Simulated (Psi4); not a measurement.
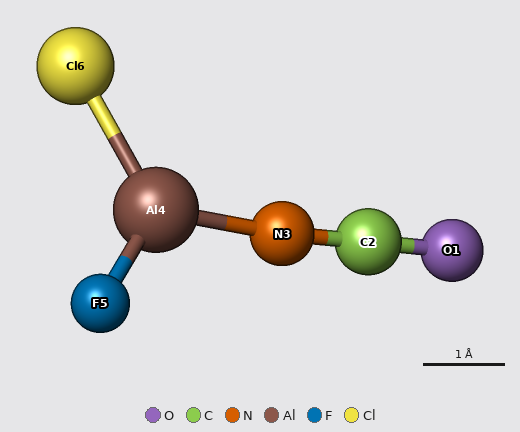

*The structure as given in the input (ball-and-stick view, seen at a tilt; atoms are numbered from 1 in the order of the input). Sticks mark near contacts.*

## Property calculation, with input and output: CAlClFNO

System: CAlClFNO, SMILES O=C=[N][Al]([F])[Cl].
Method: M06-2X/cc-pVDZ, RKS (Psi4 1.11).

The geometry comes from this level: PBE0-D4/def2-TZVP.

Input (input.in):
```
memory 1600 mb

molecule mol {
  0 1
  O     -3.26166729    -0.56937448     4.44822632
  C     -1.95492168    -0.46241598     2.68643466
  N     -0.60735798    -0.37095324     0.87267552
  Al     1.31298171     0.06254993    -1.76387036
  F      2.60631027    -2.39655067    -3.10368619
  Cl     1.98421243     3.61580197    -3.22727428
  units bohr
  symmetry c1
}

set {
  basis                cc-pVDZ
  puream               true
  scf_type             df
  dft_radial_points    99
  dft_spherical_points 590
  df_basis_scf         def2-universal-jkfit
}

result, w = energy('m06-2x', return_wfn=True)
oeprop(w, 'DIPOLE', 'QUADRUPOLE', 'MULLIKEN_CHARGES', 'LOWDIN_CHARGES', title='M06-2X')
```

Machine: 1 thread of Intel Xeon @ 2.90GHz (Ice Lake), 16 GiB of memory available, shared host.

Command:
```bash
psi4 -i input.in -o input.out -n 1
```

What the program printed:
```
Psi4 1.11 release

   => Loading Basis Set <=

    Name: CC-PVDZ
    Role: ORBITAL
    Keyword: BASIS

         ---------------------------------------------------------
                                   SCF
                              RKS Reference
                        1 Threads,   1525 MiB Core
         ---------------------------------------------------------

  ==> Geometry <==

    Molecular point group: c1
    Full point group: C1

    Geometry (in Bohr), charge = 0, multiplicity = 1:

       Center              X                  Y                   Z               Mass
    ------------   -----------------  -----------------  -----------------  -----------------
         O           -3.832594008003    -1.079732935728     5.292532595716    15.994914619570
         C           -2.525848398003    -0.972774435728     3.530740935716    12.000000000000
         N           -1.178284698003    -0.881311695728     1.716981795716    14.003074004430
         AL           0.742054991997    -0.447808525728    -0.919564084284    26.981538530000
         F            2.035383551997    -2.906909125728    -2.259379914284    18.998403162730
         CL           1.413285711997     3.105443514272    -2.382968004284    34.968852682000

  Running in c1 symmetry.

  Rotational constants: A =      0.13278  B =      0.03903  C =      0.03016 [cm^-1]
  Rotational constants: A =   3980.69711  B =   1170.14690  C =    904.31794 [MHz]
  Nuclear repulsion =  298.716656658185627

  Charge       = 0
  Multiplicity = 1
  Electrons    = 60
  Nalpha       = 30
  Nbeta        = 30

  ==> Algorithm <==

  SCF Algorithm Type is DF.
  DIIS enabled.
  MOM disabled.
  Fractional occupation disabled.
  Guess Type is SAD.
  Energy threshold   = 1.00e-06
  Density threshold  = 1.00e-06
  Integral threshold = 1.00e-12

  ==> Primary Basis <==

  Basis Set: CC-PVDZ
    Blend: CC-PVDZ
    Number of shells: 40
    Number of basis functions: 92
    Number of Cartesian functions: 98
    Spherical Harmonics?: true
    Max angular momentum: 2

  ==> DFT Potential <==

   => LibXC <=

    Version 7.1.2

   => Composite Functional: M06-2X <=

    Deriv               =              1
    GGA                 =           TRUE
    Meta                =           TRUE

    Exchange Hybrid     =           TRUE
    MP2 Hybrid          =          FALSE

   => Exchange Functionals <=

    1.0000   XC_HYB_MGGA_X_M06_2X

   => Exact (HF) Exchange <=

    0.5400               HF

   => Correlation Functionals <=

    1.0000   XC_MGGA_C_M06_2X

   => LibXC Density Thresholds  <==

    XC_MGGA_C_M06_2X:  1.00E-12
    XC_HYB_MGGA_X_M06_2X:  1.00E-15

   => Molecular Quadrature <=

    Radial Scheme          =       TREUTLER
    Pruning Scheme         =           NONE
    Nuclear Scheme         =       TREUTLER

    Blocking Scheme        =         OCTREE
    BS radius alpha        =              1
    Pruning alpha          =              1
    Radial Points          =             99
    Spherical Points       =            590
    Total Points           =         334602
    Total Blocks           =           2507
    Max Points             =            256
    Max Functions          =             92
    Weights Tolerance      =       1.00E-15

   => Loading Basis Set <=

    Name: DEF2-UNIVERSAL-JKFIT
    Role: JKFIT
    Keyword: DF_BASIS_SCF

  ==> Integral Setup <==

  DFHelper Memory: AOs need 0.038 GiB; user supplied 0.038 GiB.
  SCF_SUBTYPE=INCORE selected. In-core MEM_DF algorithm will be used.
  Using in-core AOs.

  ==> MemDFJK: Density-Fitted J/K Matrices <==

    J tasked:                   Yes
    K tasked:                   Yes
    wK tasked:                   No
    Memory [MiB]:                38
    Algorithm:                 Core
    Schwarz Cutoff:           1E-12
    Mask sparsity (%):       5.7420
    Fitting Condition:        1E-10

   => Auxiliary Basis Set <=

  Basis Set: DEF2-UNIVERSAL-JKFIT
    Blend: DEF2-UNIVERSAL-JKFIT
    Number of shells: 176
    Number of basis functions: 562
    Number of Cartesian functions: 678
    Spherical Harmonics?: true
    Max angular momentum: 4

  Cached 50.0% of DFT collocation blocks in 0.790 [GiB].

  Minimum eigenvalue in the overlap matrix is 4.1974409802E-03.
  Reciprocal condition number of the overlap matrix is 1.0689153090E-03.
    Using symmetric orthogonalization.

  ==> Pre-Iterations <==

  SCF Guess: Superposition of Atomic Densities via on-the-fly atomic UHF (no occupation information).

   -------------------------
    Irrep   Nso     Nmo
   -------------------------
     A         92      92
   -------------------------
    Total      92      92
   -------------------------

  ==> Iterations <==

                           Total Energy        Delta E     RMS |[F,P]|

   @DF-RKS iter SAD:  -969.75002290579096   -9.69750e+02   0.00000e+00
   @DF-RKS iter   1:  -970.42874993807914   -6.78727e-01   8.08027e-03 ADIIS/DIIS
   @DF-RKS iter   2:  -970.37418981886549    5.45601e-02   9.24151e-03 ADIIS/DIIS
   @DF-RKS iter   3:  -970.64110116447569   -2.66911e-01   8.56669e-04 ADIIS/DIIS
   @DF-RKS iter   4:  -970.64350783665850   -2.40667e-03   3.86059e-04 ADIIS/DIIS
   @DF-RKS iter   5:  -970.64395324891598   -4.45412e-04   1.43300e-04 ADIIS/DIIS
   @DF-RKS iter   6:  -970.64402420885199   -7.09599e-05   1.80086e-05 DIIS
   @DF-RKS iter   7:  -970.64402575238330   -1.54353e-06   5.25829e-06 DIIS
   @DF-RKS iter   8:  -970.64402590951966   -1.57136e-07   1.36290e-06 DIIS
   @DF-RKS iter   9:  -970.64402592037140   -1.08517e-08   8.71595e-07 DIIS
  Energy and wave function converged.

  ==> Post-Iterations <==

   Electrons on quadrature grid:
      Ntotal   =   60.0000003586 ; deviation = 3.586e-07

    Orbital Energies [Eh]
    ---------------------

    Doubly Occupied:

       1A   -102.671808     2A    -56.965350     3A    -25.248585
       4A    -19.699515     5A    -14.788008     6A    -10.711575
       7A     -9.819147     8A     -7.538390     9A     -7.535047
      10A     -7.534457    11A     -4.476612    12A     -2.979651
      13A     -2.977739    14A     -2.976913    15A     -1.314451
      16A     -1.247389    17A     -1.050310    18A     -0.932005
      19A     -0.664436    20A     -0.600548    21A     -0.564174
      22A     -0.559407    23A     -0.558485    24A     -0.521333
      25A     -0.521067    26A     -0.474114    27A     -0.418818
      28A     -0.414871    29A     -0.387055    30A     -0.380931

    Virtual:

      31A     -0.017084    32A     -0.011116    33A      0.060756
      34A      0.091460    35A      0.105936    36A      0.125911
      37A      0.187596    38A      0.205949    39A      0.219541
      40A      0.264696    41A      0.302081    42A      0.315949
      43A      0.350703    44A      0.379298    45A      0.441818
      46A      0.453521    47A      0.510613    48A      0.514408
      49A      0.573694    50A      0.622940    51A      0.660331
      52A      0.725095    53A      0.737367    54A      0.788358
      55A      0.804576    56A      0.840601    57A      0.860665
      58A      0.895903    59A      0.921832    60A      0.934026
      61A      1.028276    62A      1.087078    63A      1.089367
      64A      1.158318    65A      1.162229    66A      1.189144
      67A      1.250145    68A      1.347256    69A      1.358516
      70A      1.382957    71A      1.401232    72A      1.420493
      73A      1.513840    74A      1.569610    75A      1.878679
      76A      1.878940    77A      2.018571    78A      2.282488
      79A      2.304199    80A      2.381474    81A      2.680530
      82A      2.680690    83A      2.757020    84A      2.931775
      85A      3.340843    86A      3.344974    87A      3.527834
      88A      3.664451    89A      3.673488    90A      3.682163
      91A      3.729208    92A      3.761551

    Final Occupation by Irrep:
              A
    DOCC [    30 ]
    NA   [    30 ]
    NB   [    30 ]

  @DF-RKS Final Energy:  -970.64402592037140

   => Energetics <=

    Nuclear Repulsion Energy =            298.7166566581856273
    One-Electron Energy =               -1935.1039805875900583
    Two-Electron Energy =                 703.0790530264312110
    DFT Exchange-Correlation Energy =     -37.3357550173982631
    Empirical Dispersion Energy =           0.0000000000000000
    VV10 Nonlocal Energy =                  0.0000000000000000
    Total Energy =                       -970.6440259203714049

Computation Completed

Properties will be evaluated at   0.000000,   0.000000,   0.000000 [a0]

Properties computed using the SCF density matrix

 Multipole Moments:

 ------------------------------------------------------------------------------------
     Multipole            Electronic (a.u.)      Nuclear  (a.u.)        Total (a.u.)
 ------------------------------------------------------------------------------------

 L = 1.  Multiply by 2.5417464519 to convert [e a0] to [Debye]
 Dipole X            :          2.1153835           -2.0728114            0.0425721
 Dipole Y            :          0.0153953            0.1651548            0.1805501
 Dipole Z            :         -2.8286657            2.7443706           -0.0842951
 Magnitude           :                                                    0.2037557

 ------------------------------------------------------------------------------------

	total time  =         17 seconds =       0.28 minutes

Properties will be evaluated at   0.000000,   0.000000,   0.000000 [a0]

Properties computed using the M06-2X density matrix

 Multipole Moments:

 ------------------------------------------------------------------------------------
     Multipole            Electronic (a.u.)      Nuclear  (a.u.)        Total (a.u.)
 ------------------------------------------------------------------------------------

 L = 1.  Multiply by 2.5417464519 to convert [e a0] to [Debye]
 Dipole X            :          2.1153835           -2.0728114            0.0425721
 Dipole Y            :          0.0153953            0.1651548            0.1805501
 Dipole Z            :         -2.8286657            2.7443706           -0.0842951
 Magnitude           :                                                    0.2037557

 L = 2.  Multiply by 1.3450342976 to convert [e a0^2] to [Debye ang]
 Quadrupole XX       :       -277.9292338          243.9070286          -34.0222053
 Quadrupole XY       :        -71.4267786           72.1579467            0.7311680
 Quadrupole XZ       :        342.4566943         -337.4553451            5.0013492
 Quadrupole YY       :       -299.0488331          263.0435568          -36.0052763
 Quadrupole YZ       :        138.1998571         -138.2556061           -0.0557490
 Quadrupole ZZ       :       -509.8626861          472.9912594          -36.8714268
 Traceless XX        :         84.3510172          -82.7402530            1.6107642
 Traceless YY        :         63.2314179          -63.6037248           -0.3723069
 Traceless ZZ        :       -147.5824351          146.3439778           -1.2384573

 ------------------------------------------------------------------------------------
  Mulliken Charges: (a.u.)
   Center  Symbol    Alpha    Beta     Spin     Total
       1     O     4.08548  4.08548  0.00000 -0.17096
       2     C     2.86305  2.86305  0.00000  0.27391
       3     N     3.65830  3.65830  0.00000 -0.31659
       4    AL     6.12173  6.12173  0.00000  0.75653
       5     F     4.69212  4.69212  0.00000 -0.38423
       6    CL     8.57933  8.57933  0.00000 -0.15866

   Total alpha = 30.00000, Total beta = 30.00000, Total charge = -0.00000

  Lowdin Charges: (a.u.)
   Center  Symbol    Alpha    Beta     Spin     Total
       1     O     3.96780  3.96780  0.00000  0.06441
       2     C     3.03045  3.03045  0.00000 -0.06091
       3     N     3.54057  3.54057  0.00000 -0.08114
       4    AL     6.44785  6.44785  0.00000  0.10431
       5     F     4.56522  4.56522  0.00000 -0.13044
       6    CL     8.44811  8.44811  0.00000  0.10378

  Total alpha = 30.00000, Total beta = 30.00000, Total charge = -0.00000

    Psi4 run time: 0:00:18.04
```

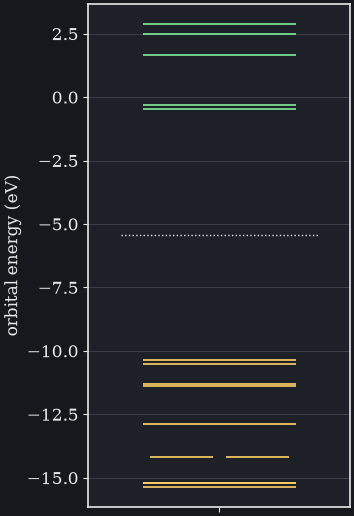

*Orbital energies near the frontier; the dotted line parts filled from empty levels, and levels within 0.02 eV of each other stand side by side.*

Highest filled −10.37 eV, lowest empty −0.46 eV, 9.91 eV apart.

Key numbers:

| quantity | value |
| --- | --- |
| outcome | converged |
| total energy | −970.644026 hartree |
| basis functions | 92 |
| HOMO | −10.37 eV |
| LUMO | −0.46 eV |
| dipole moment | 0.52 D |
| wall time | 19 s |
| peak memory | 1.1 GiB |
